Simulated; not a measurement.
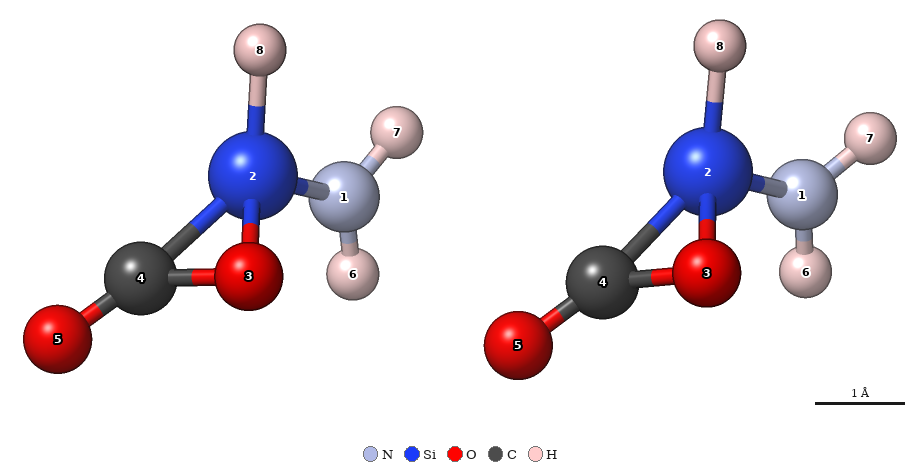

Two geometries of CH3NO2Si, drawn at one scale. One is the start of a relaxation, the other its converged end. The picture is a ball-and-stick view, seen from a free direction.

These are results of RKS PBE0-D4/def2-TZVP, not measurements. (force threshold 0.005 eV/Å; at most 150 steps)

Question: Which geometry has the lower energy?

Answer: The left one is the relaxed one. The start comes from PBE-D4/def2-SVP. The atom that moves furthest after the best rigid fit is H7 (0.19 Å). Largest moves by element: H 0.19 Å, Si 0.09 Å, O 0.08 Å, C 0.07 Å, N 0.06 Å. Among the contacts that change: Si2–O3 1.789 → 1.697 Å, Si2–C4 1.855 → 1.814 Å, N1–Si2 1.707 → 1.678 Å, O3–C4 1.375 → 1.396 Å. Among the angles between lasting bonds that change: Si2–C4–O5 163.2° → 168.9°, O3–Si2–H8 112.7° → 116.7°, Si2–C4–O3 65.3° → 62.2°. The energy falls by 0.116 eV in 9 accepted moves (10 points after the start). The largest force component goes from 1.4 to 0.0048 eV/Å. The line search rejected the trial step at point 4 of the run, counted from 0.

Time and hardware: the PBE0-D4/def2-TZVP relaxation behind this (8 atoms in its input) took 38 s of wall time on 2 threads of Intel Xeon Platinum 8488C. Command: `dft run in.yaml --threads 2 --pin off --events-out ev --progress --plain --max-ram 4352MiB`. The host was shared, so the time is rough. The program was a development build.
